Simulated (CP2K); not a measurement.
# PM6 run of CH6Al2Si (SMILES [AlH2][CH]1[AlH][SiH2]1)

What is the vertical electron affinity of CH6Al2Si at PM6? 

The results are computed with CP2K 2026.2.

5 further runs of the same task are left out: 3 that didn't finish, 2 set aside as unsound or not needed.

### 1 Starting point

CH6Al2Si: 10 atoms, total charge 0, spin state singlet. As SMILES, `[AlH2][CH]1[AlH][SiH2]1`. Geometry: a GFN2-xTB relaxation, a rough one for these elements and not checked as a minimum.

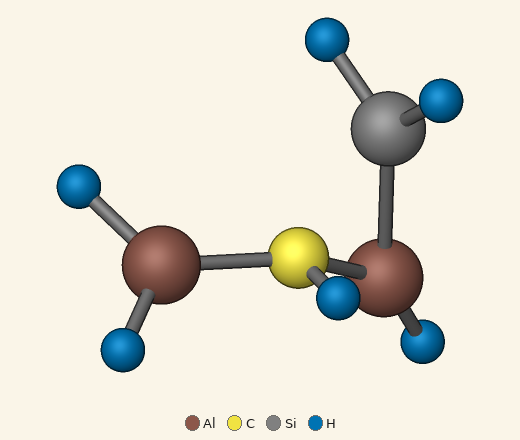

The structure, seen from a chosen angle (aluminium brown, carbon yellow, silicon grey, hydrogen blue).

### 2 Energy and gradient at PM6

File calc.inp:

```
&GLOBAL
   PROJECT_NAME calc
   RUN_TYPE ENERGY_FORCE
   PRINT_LEVEL MEDIUM
&END GLOBAL

&FORCE_EVAL
   METHOD Quickstep
   &DFT
      &QS
         METHOD PM6
         EPS_DEFAULT 1.0E-10
         &SE
            &COULOMB
               CUTOFF [angstrom] 50
               RC_RANGE [angstrom] 0
            &END COULOMB
            &EXCHANGE
               CUTOFF [angstrom] 50
               RC_RANGE [angstrom] 0
            &END EXCHANGE
         &END SE
      &END QS
      &POISSON
         PERIODIC NONE
         POISSON_SOLVER ANALYTIC
      &END POISSON
      &SCF
         SCF_GUESS ATOMIC
         EPS_SCF 1.0E-07
         MAX_SCF 40
         &OT
            MINIMIZER DIIS
            PRECONDITIONER FULL_SINGLE_INVERSE
         &END OT
         &OUTER_SCF
            EPS_SCF 1.0E-07
            MAX_SCF 5
         &END OUTER_SCF
      &END SCF
      &PRINT
         &MOMENTS
            PERIODIC F
            REFERENCE COM
            MAX_MOMENT 1
         &END MOMENTS
         &MO_CUBES
            NLUMO 3
            NHOMO -1
            WRITE_CUBE F
         &END MO_CUBES
         &HIRSHFELD OFF
         &END HIRSHFELD
      &END PRINT
   &END DFT
   &SUBSYS
      &CELL
         ABC 13.7 15.5 14.2
         PERIODIC NONE
      &END CELL
      &COORD
         SCALED T
         Al   0.49591752   0.61447871   0.54744331
         C    0.50693942   0.48822194   0.55522993
         Al   0.43487299   0.38075161   0.58300599
         Si   0.52913723   0.39780387   0.44308838
         H    0.44818978   0.66527806   0.46460246
         H    0.53816423   0.67680323   0.62368697
         H    0.57531241   0.48180581   0.59759683
         H    0.36535620   0.32319677   0.64749965
         H    0.49188248   0.43160516   0.35250035
         H    0.63464380   0.38676323   0.42242641
      &END COORD
   &END SUBSYS
   &PRINT
      &FORCES ON
      &END FORCES
   &END PRINT
&END FORCE_EVAL
```

Command:

```bash
$ OMP_NUM_THREADS=1 cp2k.psmp -i calc.inp -o calc.out
```

Log:

```text
CP2K| version string:                                       CP2K version 2026.2
[...]
 GLOBAL| Method name                                                        CP2K
[...]
 GLOBAL| Run type                                                   ENERGY_FORCE
[...]
                             - Atoms:                                         10
[...]
                             - Spherical basis functions:                     37
[...]
 Number of electrons:                                                         20
[...]
     1 OT DIIS     0.80E-01    0.0     0.22946127        -9.7508117472 -9.75E+00
[...]
    13 OT DIIS     0.80E-01    0.0     0.00000005       -13.8180567896 -2.02E-12
  *** SCF run converged in    13 steps ***
  Core-core repulsion energy [eV]:                            811.13109307221555
  Core Hamiltonian energy [eV]:                              -577.41562539385586
  Two-electron integral energy [eV]:                        -1219.44783026610116
  Electronic energy [eV]:                                   -1187.13954052690633
  Total energy [eV]:                                         -376.00844745469090
  Atomic reference energy [eV]:                               379.79653459864880
  Heat of formation [kcal/mol]:                                87.35537169579361
[...]
 SE_DIPOLE| Moment [Debye]          0.48250182       1.99048332      -1.34518940
 SE_DIPOLE| Derivative [a.u.]       0.00000000       0.00000000       0.00000000
 *** WARNING in qs_scf_post_se.F:140 :: Printing of MO cube files not ***
 *** implemented for Semi-Empirical method.                           ***
 ENERGY| Total FORCE_EVAL ( QS ) energy [hartree]            -13.818056789643848
 FORCES| Atomic forces [hartree/bohr]
 FORCES|   Atom     x               y               z               |f|
 FORCES|      1 -1.11883430E-02 -3.53689694E-02 -4.55191564E-03   3.73746298E-02
 FORCES|      2  2.24364748E-02 -1.67068026E-02 -2.54046193E-02   3.77876611E-02
 FORCES|      3  5.00395731E-02  1.06877869E-02 -9.45303809E-02   1.07490374E-01
 FORCES|      4 -6.07653934E-02  4.91167106E-02  1.19871701E-01   1.43087767E-01
 FORCES|      5 -4.20224527E-03 -4.25930347E-03 -7.22782787E-03   9.38307130E-03
 FORCES|      6  5.16162318E-03 -4.22556352E-03  7.03257335E-03   9.69302991E-03
 FORCES|      7 -2.19247827E-03 -4.56646853E-04  4.43435333E-03   4.96779396E-03
 FORCES|      8  8.48046953E-03  1.50238778E-02 -3.45632684E-03   1.75949272E-02
 FORCES|      9 -1.09675344E-02 -4.58831046E-03 -3.39303392E-03   1.23633362E-02
 FORCES|     10  3.19785375E-03 -9.22277898E-03  7.22547657E-03   1.21446874E-02
 FORCES| Sum     2.98372438E-16  1.59594560E-16 -1.52655666E-16
 FORCES| Total atomic force                                       3.71214611E-16
[...]
```

Wall time 1.5 s (1 thread of Intel Xeon 6975P-C (Granite Rapids), shared host); peak memory 0.19 GiB.

### 3 The doublet anion, same level

File mol.inp:

```
&GLOBAL
  PROJECT mol
  RUN_TYPE ENERGY_FORCE
  PRINT_LEVEL MEDIUM
&END GLOBAL

&FORCE_EVAL
  METHOD Quickstep
  &DFT
    CHARGE -1
    MULTIPLICITY 2
    UKS T
    &QS
      METHOD PM6
      EPS_DEFAULT 1.0E-10
      &SE
        &COULOMB
          CUTOFF [angstrom] 50
          RC_RANGE [angstrom] 0
        &END COULOMB
        &EXCHANGE
          CUTOFF [angstrom] 50
          RC_RANGE [angstrom] 0
        &END EXCHANGE
      &END SE
    &END QS
    &POISSON
      PERIODIC NONE
      POISSON_SOLVER ANALYTIC
    &END POISSON
    &SCF
      SCF_GUESS ATOMIC
      EPS_SCF 1.0E-07
      MAX_SCF 40
      &OT ON
        MINIMIZER CG
        PRECONDITIONER FULL_SINGLE_INVERSE
      &END OT
      &OUTER_SCF
        EPS_SCF 1.0E-07
        MAX_SCF 10
      &END OUTER_SCF
    &END SCF
    &PRINT
      &MOMENTS
        PERIODIC F
        REFERENCE COM
        MAX_MOMENT 1
      &END MOMENTS
      &MO_CUBES
        NLUMO 3
        NHOMO -1
        WRITE_CUBE F
      &END MO_CUBES
      &HIRSHFELD OFF
      &END HIRSHFELD
    &END PRINT
  &END DFT
  &SUBSYS
    &CELL
      ABC [angstrom] 13.7 15.5 14.2
      PERIODIC NONE
    &END CELL
    &COORD
      SCALED T
      Al   0.49591752   0.61447871   0.54744331
      C    0.50693942   0.48822194   0.55522993
      Al   0.43487299   0.38075161   0.58300599
      Si   0.52913723   0.39780387   0.44308838
      H    0.44818978   0.66527806   0.46460246
      H    0.53816423   0.67680323   0.62368697
      H    0.57531241   0.48180581   0.59759683
      H    0.36535620   0.32319677   0.64749965
      H    0.49188248   0.43160516   0.35250035
      H    0.63464380   0.38676323   0.42242641
    &END COORD
  &END SUBSYS
  &PRINT
    &FORCES ON
    &END FORCES
  &END PRINT
&END FORCE_EVAL
```

Command:

```bash
$ OMP_NUM_THREADS=1 cp2k.psmp -i mol.inp > mol.out 2>&1
```

Log:

```text
CP2K| version string:                                       CP2K version 2026.2
[...]
 GLOBAL| Method name                                                        CP2K
[...]
 GLOBAL| Run type                                                   ENERGY_FORCE
[...]
                             - Atoms:                                         10
[...]
                             - Spherical basis functions:                     37
[...]
 Number of electrons:                                                         11
[...]
     1 OT CG       0.80E-01    0.0     0.10974197        -9.7443964618 -9.74E+00
[...]
    17 OT CG       0.65E+00    0.0     0.00000007       -13.8369396791 -3.20E-12
  *** SCF run converged in    17 steps ***
  Core-core repulsion energy [eV]:                            811.13109307221555
  Core Hamiltonian energy [eV]:                              -592.39369631390468
  Two-electron integral energy [eV]:                        -1190.51934753333217
  Electronic energy [eV]:                                   -1187.65337008057099
  Total energy [eV]:                                         -376.52227700835527
  Atomic reference energy [eV]:                               379.79653459864880
  Heat of formation [kcal/mol]:                                75.50617975726244
[...]
 SE_DIPOLE| Moment [Debye]         -0.74257498      -2.95416977      -0.74031726
 SE_DIPOLE| Derivative [a.u.]       0.00000000       0.00000000       0.00000000
 *** WARNING in qs_scf_post_se.F:140 :: Printing of MO cube files not ***
 *** implemented for Semi-Empirical method.                           ***
 ENERGY| Total FORCE_EVAL ( QS ) energy [hartree]            -13.836939679114121
 FORCES| Atomic forces [hartree/bohr]
 FORCES|   Atom     x               y               z               |f|
 FORCES|      1 -1.27769100E-02 -5.08171720E-02 -6.49590605E-03   5.27999166E-02
 FORCES|      2  3.60130377E-02  1.85898909E-02 -2.26510483E-02   4.64283633E-02
 FORCES|      3  4.58710304E-02 -1.13526334E-02 -9.41466105E-02   1.05340486E-01
 FORCES|      4 -7.39849074E-02  3.53608834E-02  1.29220619E-01   1.53042892E-01
 FORCES|      5 -4.28102465E-03  5.32032155E-04 -7.29719627E-03   8.47698670E-03
 FORCES|      6  5.71058074E-03 -2.14517196E-04  7.08647749E-03   9.10356596E-03
 FORCES|      7 -2.07960240E-03  3.94648970E-04  3.34222822E-03   3.95613238E-03
 FORCES|      8  6.66719352E-03  1.52265650E-02 -6.15412432E-03   1.77249259E-02
 FORCES|      9 -5.86615160E-03 -8.38042485E-04 -5.99066670E-03   8.42627660E-03
 FORCES|     10  4.72675365E-03 -6.88165535E-03  3.08622775E-03   8.90079671E-03
 FORCES| Sum     2.84494650E-16  2.74086309E-16  1.66533454E-16
 FORCES| Total atomic force                                       4.28711910E-16
[...]
```

It took 2.3 s on 1 thread of Intel Xeon 6975P-C (Granite Rapids), shared host; peak memory 0.19 GiB.

### 4 Summary of results

Level: PM6.

```
                                                   quantity          value
                             singlet CH6Al2Si: total energy   -13.81806 Eh
                            singlet CH6Al2Si: dipole moment         2.45 D
singlet CH6Al2Si: heat of formation at this unrelaxed shape  87.4 kcal/mol
                 singlet CH6Al2Si: largest force on an atom     7.358 eV/Å
                                doublet anion: total energy   -13.83694 Eh
   doublet anion: heat of formation at this unrelaxed shape  75.5 kcal/mol
                    doublet anion: largest force on an atom     7.870 eV/Å
          vertical electron affinity (to the doublet anion)       0.514 eV
```

**Reading.** At fixed nuclei the extra electron is bound by 0.51 eV (11.8 kcal/mol). The largest force (singlet CH6Al2Si) is 7.36 eV/Å: too large for a shape near rest, so the state or the gradient is in doubt. A minimal valence basis can't be trusted even for the sign of an electron affinity.
